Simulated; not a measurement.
**NaTaSn (element-swapped structure): how the settings move a single-point run**

Aim: see which settings change the result for NaTaSn (element-swapped structure), by how much, and at what cost.

Method: reference: DFT PBE, plane waves, PAW, scalar-relativistic, no spin polarisation.

### 1 The system as given

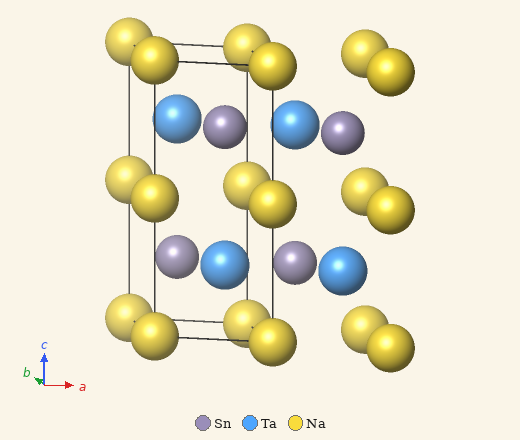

The starting structure, seen slightly off an axis (tin purple, tantalum blue, sodium yellow). 2×1×1 cells are drawn. Atoms on the faces are drawn again on the opposite ones.

Structure file:

```cif
data_structure
_symmetry_space_group_name_H-M 'P 1'
_symmetry_Int_Tables_number 1
_cell_length_a 4.3461
_cell_length_b 4.3461
_cell_length_c 9.7745
_cell_angle_alpha 90.000
_cell_angle_beta 90.000
_cell_angle_gamma 120.000
_cell_volume 159.89
loop_
_atom_site_label
_atom_site_type_symbol
_atom_site_fract_x
_atom_site_fract_y
_atom_site_fract_z
_atom_site_occupancy
Sn1 Sn 0.33330 0.66670 0.25000 1
Sn2 Sn 0.66660 0.33330 0.75000 1
Ta1 Ta 0.33330 0.66670 0.75000 1
Ta2 Ta 0.66660 0.33330 0.25000 1
Na1 Na 0.00000 0.00000 0.00000 1
Na2 Na 0.00000 0.00000 0.50000 1
```

### 2 Reference

Contents of input.yaml:

```yaml
crystal:
  lattice:
    - [4.346108, 0.0, 0.0]
    - [-2.173054, 3.763841, 0.0]
    - [0.0, 0.0, 9.774548]
  atoms:
    - { symbol: Sn, position: [0.3333, 0.6667, 0.25] }
    - { symbol: Sn, position: [0.6666, 0.3333, 0.75] }
    - { symbol: Ta, position: [0.3333, 0.6667, 0.75] }
    - { symbol: Ta, position: [0.6666, 0.3333, 0.25] }
    - { symbol: Na, position: [0.0, 0.0, 0.0] }
    - { symbol: Na, position: [0.0, 0.0, 0.5] }
  symmetry: { tolerance: 0.0003 }
kpoints:
  mp_grid: { grid: [5, 5, 2], shift: [0, 0, 0] }
magnetization:
  spin_polarized: false
scf:
  occupations: { method: fermi_dirac }
hamiltonian:
  pseudopotentials: { kind: paw }
  xc: pbe
basis:
  ecutwfc: 420
output:
  forces: true
  stress: true
  eigenvalues: true
```

Launch:

```console
$ dft run input.yaml --threads 1 --pin off --max-ram 2560MiB --backend cpu --events-out ev --progress --plain --runs-dir out
```

The log of the run, shortened:

```text
Warning: the atoms were moved onto the symmetric positions of the space group found under crystal.symmetry.tolerance 3.0e-4 (fractional; no operation is sought that the atoms, as they stand in a round, miss by more than twice it, and no atom is moved by as much as it), and the run uses [...]
Warning: RAYON_NUM_THREADS=1 ignored (pool sized by the plan → 1); use --threads N
[...]
Pseudopotentials: kind: paw
Pseudopotential: Sn, paw, valence charge 14, recommended cutoff 420 eV (normal), Sn.paw
Pseudopotential: Ta, paw, valence charge 13, recommended cutoff 420 eV (normal), Ta.paw
Pseudopotential: Na, paw, valence charge 9, recommended cutoff 420 eV (normal), Na.paw
Functional definition: PBE
[...]
Crystal: 6 atoms, lattice volume = 159.893 Å³
Basis set: ecut = 420 eV, 3123 PW (Γ), exchange–correlation on 60×60×144 points (8 copies of the dense FFT grid, shifted against one another)
Bands: 44, of which v1, the nominal top of the filled ones, is band 36 counted from 1 (35 counted from 0)
Symmetry: 24 space group operations
Space group: P63/mmc (ITA 194), of the structure as read, at distance tolerance 1.6e-3 Å
k-points: 10 of 50
[...]
SCF iter   1: F=—  HF=-34877.658267 eV  |F-HF|=—  |Δ(HF+E_count)|=         —  Δρ=4.85e-3  dr2=7.79e-2  ethr=1.77e-3  ⟨swp⟩=6.6  Hψ=1694  notcnv=0
[...]
SCF iter   8: F=-34877.644178 eV  HF=-34877.644178 eV  |F-HF|=1.46e-10  |Δ(HF+E_count)|=   1.06e-7  Δρ=3.01e-6  dr2=1.27e-8  ethr=1.39e-10  ⟨swp⟩=7.2  Hψ=1691  notcnv=0
[...]
SCF converged after 8 iterations
Free energy (F): -34877.644178 eV
[...]
E sigma→0 (E₀):  -34877.481905 eV
Entropy (-TS):   -0.324546 eV (-54.091 meV/atom)
Fermi energy:    8.432060 eV
[...]
--- Forces (eV/Å), atoms counted from 1 ---
  atom   1  Sn     0.00000000    -0.00000000     0.00000000
  atom   2  Sn     0.00000000     0.00000000     0.00000000
  atom   3  Ta     0.00000000    -0.00000000     0.00000000
  atom   4  Ta     0.00000000     0.00000000     0.00000000
  atom   5  Na     0.00000000    -0.00000000    -0.00000000
  atom   6  Na    -0.00000000     0.00000000     0.00000000
[...]
--- Stress (GPa, compression-positive) ---
       20.521699       0.000000       0.000000
        0.000000      20.521699       0.000000
        0.000000       0.000000      -0.002977
  P = ⅓ Tr σ = 13.6801 GPa (136.801 kbar)
--- Band table (eV; the first three rows and the last of 10) ---
[...]
```

It took 5.1 s on 1 thread of Arm Neoverse V1, shared host; peak memory 0.41 GiB.

### 3 Variant: mp_grid.grid [8, 8, 3], n_extra_bands 16, ecutwfc 44.1 Ry

input.yaml, as its differences from that of step 2:

```diff
@@ -14,3 +14,3 @@
 kpoints:
-  mp_grid: { grid: [5, 5, 2], shift: [0, 0, 0] }
+  mp_grid: { grid: [8, 8, 3], shift: [0, 0, 0] }
 magnetization:
@@ -19,2 +19,3 @@
   occupations: { method: fermi_dirac }
+  n_extra_bands: 16
 hamiltonian:
@@ -23,3 +24,3 @@
 basis:
-  ecutwfc: 420
+  ecutwfc: "44.1 Ry"
 output:
@@ -28 +29,5 @@
   eigenvalues: true
+  write_density: true
+  write_potential: true
+  elf: true
+  volumetric_format: npy
```

Launch:

```console
$ dft run input.yaml --threads 1 --pin off --max-ram 2560MiB --backend cpu --events-out ev --progress --plain --runs-dir out
```

The log of the run, shortened:

```text
Warning: the atoms were moved onto the symmetric positions of the space group found under crystal.symmetry.tolerance 3.0e-4 (fractional; no operation is sought that the atoms, as they stand in a round, miss by more than twice it, and no atom is moved by as much as it), and the run uses [...]
Warning: RAYON_NUM_THREADS=1 ignored (pool sized by the plan → 1); use --threads N
scf.n_extra_bands = 16 over 36 filled bands (N_el = 72.0): the run solves 52 bands
[...]
[... 5 set-up lines as earlier in the session ...]
[...]
Crystal: 6 atoms, lattice volume = 159.893 Å³
Basis set: ecut = 600.0110667240353 eV, 5325 PW (Γ), exchange–correlation on 72×72×160 points (8 copies of the dense FFT grid, shifted against one another)
[...]
k-points: 20 of 192
[...]
SCF iter   1: F=—  HF=-34877.687520 eV  |F-HF|=—  |Δ(HF+E_count)|=         —  Δρ=4.74e-3  dr2=7.82e-2  ethr=1.77e-3  ⟨swp⟩=7.0  Hψ=4667  notcnv=0  defer=42
[...]
SCF iter   8: F=-34877.671668 eV  HF=-34877.671668 eV  |F-HF|=4.74e-9  |Δ(HF+E_count)|=   7.28e-9  Δρ=3.42e-6  dr2=1.12e-8  ethr=1.39e-10  ⟨swp⟩=18.2  Hψ=7879  notcnv=0
[...]
SCF converged after 8 iterations
Free energy (F): -34877.671668 eV
[...]
E sigma→0 (E₀):  -34877.519301 eV
Entropy (-TS):   -0.304735 eV (-50.789 meV/atom)
Fermi energy:    8.423772 eV
[...]
--- Forces (eV/Å), atoms counted from 1 ---
  atom   1  Sn    -0.00000000    -0.00000000     0.00000000
  atom   2  Sn    -0.00000000     0.00000000     0.00000000
  atom   3  Ta     0.00000000    -0.00000000     0.00000000
  atom   4  Ta    -0.00000000     0.00000000     0.00000000
  atom   5  Na    -0.00000000     0.00000000     0.00000000
  atom   6  Na     0.00000000     0.00000000     0.00000000
[...]
--- Stress (GPa, compression-positive) ---
       20.691314       0.000000       0.000000
        0.000000      20.691314       0.000000
        0.000000       0.000000      -0.153695
  P = ⅓ Tr σ = 13.7430 GPa (137.430 kbar)
--- Band table (eV; the first three rows and the last of 20) ---
[...]
```

Run time: 22 s. Hardware: 1 thread of Arm Neoverse V1, shared host; peak memory 0.58 GiB.

Changing the k-point mesh, band count and cutoff moves the energy by -4.6 meV/atom. More than one kind of setting changed, and this run alone doesn't tell their shares apart.

### 4 Changing settings: chi_scale 0.1, xc_grid 3

input.yaml, as its differences from that of step 2:

```diff
@@ -19,2 +19,3 @@
   occupations: { method: fermi_dirac }
+  initial_density: { chi_scale: 0.1 }
 hamiltonian:
@@ -24,2 +25,3 @@
   ecutwfc: 420
+  xc_grid: 3
 output:
```

Launch:

```console
$ dft run input.yaml --threads 1 --pin off --max-ram 2560MiB --backend cpu --events-out ev --progress --plain --runs-dir out
```

The log of the run, shortened:

```text
Warning: the atoms were moved onto the symmetric positions of the space group found under crystal.symmetry.tolerance 3.0e-4 (fractional; no operation is sought that the atoms, as they stand in a round, miss by more than twice it, and no atom is moved by as much as it), and the run uses [...]
Warning: RAYON_NUM_THREADS=1 ignored (pool sized by the plan → 1); use --threads N
[...]
[... 5 set-up lines as earlier in the session ...]
[...]
Crystal: 6 atoms, lattice volume = 159.893 Å³
Basis set: ecut = 420 eV, 3123 PW (Γ), exchange–correlation on 90×90×216 points (27 copies of the dense FFT grid, shifted against one another)
Bands: 44, of which v1, the nominal top of the filled ones, is band 36 counted from 1 (35 counted from 0)
[... 1 set-up line as earlier in the session ...]
[...]
k-points: 10 of 50
[...]
SCF iter   1: F=—  HF=-34878.443876 eV  |F-HF|=—  |Δ(HF+E_count)|=         —  Δρ=3.97e-2  dr2=2.37e0  ethr=3.10e-3  ⟨swp⟩=6.6  Hψ=1665  notcnv=0
[...]
SCF iter  10: F=-34877.644182 eV  HF=-34877.644182 eV  |F-HF|=1.31e-10  |Δ(HF+E_count)|=   1.02e-8  Δρ=1.80e-6  dr2=9.13e-9  ethr=1.39e-10  ⟨swp⟩=5.5  Hψ=1549  notcnv=0
[...]
SCF converged after 10 iterations
Free energy (F): -34877.644182 eV
[...]
E sigma→0 (E₀):  -34877.481907 eV
Entropy (-TS):   -0.324548 eV (-54.091 meV/atom)
Fermi energy:    8.432041 eV
[...]
--- Forces (eV/Å), atoms counted from 1 ---
  atom   1  Sn     0.00000000    -0.00000000     0.00000000
  atom   2  Sn     0.00000000     0.00000000     0.00000000
  atom   3  Ta     0.00000000    -0.00000000     0.00000000
  atom   4  Ta     0.00000000     0.00000000     0.00000000
  atom   5  Na     0.00000000     0.00000000    -0.00000000
  atom   6  Na    -0.00000000    -0.00000000     0.00000000
[...]
--- Stress (GPa, compression-positive) ---
       20.521777       0.000000       0.000000
        0.000000      20.521777       0.000000
        0.000000       0.000000      -0.002858
  P = ⅓ Tr σ = 13.6802 GPa (136.802 kbar)
--- Band table (eV; the first three rows and the last of 10) ---
[...]
```

Run time: 5.9 s. Hardware: 1 thread of Arm Neoverse V1, shared host; peak memory 0.45 GiB.

Changing the start and numerical grids hardly moves the energy: 0.0 meV/atom.

### 5 Changed: occupations.method cold, occupations.width 0.001, scf.algorithm direct_min

input.yaml, as its differences from that of step 2:

```diff
@@ -18,3 +18,4 @@
 scf:
-  occupations: { method: fermi_dirac }
+  occupations: { method: cold, width: 0.001 }
+  algorithm: direct_min
 hamiltonian:
```

Launch:

```console
$ dft run input.yaml --threads 1 --pin off --max-ram 2560MiB --backend cpu --events-out ev --progress --plain --runs-dir out
```

The log of the run, shortened:

```text
Warning: the atoms were moved onto the symmetric positions of the space group found under crystal.symmetry.tolerance 3.0e-4 (fractional; no operation is sought that the atoms, as they stand in a round, miss by more than twice it, and no atom is moved by as much as it), and the run uses [...]
Warning: RAYON_NUM_THREADS=1 ignored (pool sized by the plan → 1); use --threads N
[...]
[... 5 set-up lines as earlier in the session ...]
[...]
Crystal: 6 atoms, lattice volume = 159.893 Å³
Basis set: ecut = 420 eV, 3123 PW (Γ), exchange–correlation on 60×60×144 points (8 copies of the dense FFT grid, shifted against one another)
Bands: 44, of which v1, the nominal top of the filled ones, is band 36 counted from 1 (35 counted from 0)
[... 1 set-up line as earlier in the session ...]
[...]
SCF converged after 10 iterations
Stability not checked: this state was not tested for a lower state beside it, because cold or Methfessel-Paxton smearing, or corrected tetrahedra, fill the levels in a way that the test cannot read (fill_not_monotonic; see scf.lower_state_search)
Free energy (F): -34877.453912 eV
[...]
E sigma→0 (E₀):  -34877.453874 eV
Entropy (-TS):   -0.000114 eV (-0.019 meV/atom)
Fermi energy:    8.425916 eV
[...]
--- Forces (eV/Å), atoms counted from 1 ---
  atom   1  Sn    -0.00000000    -0.00000000     0.00000000
  atom   2  Sn    -0.00000000     0.00000000     0.00000000
  atom   3  Ta    -0.00000000    -0.00000000     0.00000000
  atom   4  Ta     0.00000000     0.00000000     0.00000000
  atom   5  Na     0.00000000     0.00000000    -0.00000000
  atom   6  Na     0.00000000     0.00000000     0.00000000
[...]
--- Stress (GPa, compression-positive) ---
       20.307917       0.000000       0.000000
        0.000000      20.307917       0.000000
        0.000000       0.000000       0.198047
  P = ⅓ Tr σ = 13.6046 GPa (136.046 kbar)
--- Band table (eV; the first three rows and the last of 10) ---
[...]
```

Wall time 32 s (1 thread of Arm Neoverse V1, shared host); peak memory 0.49 GiB.

Changing the smearing and solver moves the energy by +4.7 meV/atom (σ→0 values). Cost: 10 SCF cycles against 8, 32 s against 5.1 s.

(Continued in part 2 of 2.)
